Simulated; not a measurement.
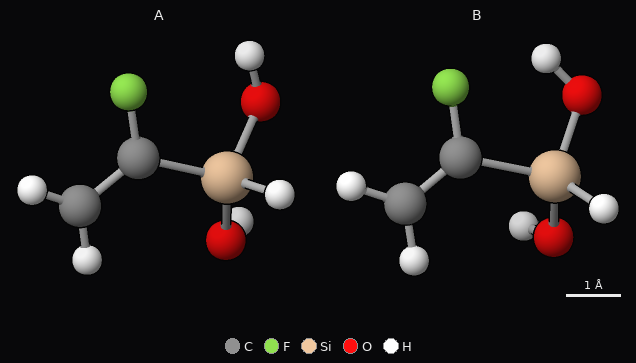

Two geometries of C₂H₅FO₂Si, drawn at one scale. One is the start of a relaxation, the other its converged end. Style: ball-and-stick. Shown from a free direction.

Method: RKS LDA/def2-SVP. Settings: no spin polarisation; force threshold 0.015 eV/Å; at most 40 steps.

Which one is relaxed?

Structure B is the relaxed one. The run was meant to prepare an end point of a later path (torsion) calculation, from a guessed geometry; whether the relaxed structure still is that end point isn't judged here. Over 20 accepted moves (22 points after the start) the energy falls by 11.4 kcal/mol. Largest force component: 3.9 eV/Å at the start, 0.013 eV/Å at the end. The line search rejected the trial steps at points 9, 10 of the run, counted from 0. An H atom moves most after the best rigid fit: 0.63 Å. Largest moves by element: H 0.63 Å, O 0.35 Å, F 0.33 Å, Si 0.18 Å, C 0.15 Å. Near-neighbour distances that change, for instance: O–Si 1.729 → 1.657 Å, C–C 1.398 → 1.334 Å, C–H 1.041 → 1.104 Å, C–Si 1.821 → 1.882 Å. Among the angles between lasting bonds that change: O–Si–O 103.4° → 114.4°, O–Si–H 111.7° → 103.6°, C–Si–O 109.8° → 101.9°. Among other motions, groups turn about O–Si by about 60°, O–Si by about 35°. Cost: 21 s on 2 threads of INTEL(R) XEON(R) PLATINUM 8581C CPU @ 2.30GHz (Emerald Rapids), with other jobs on the host, peak memory 0.19 GiB.
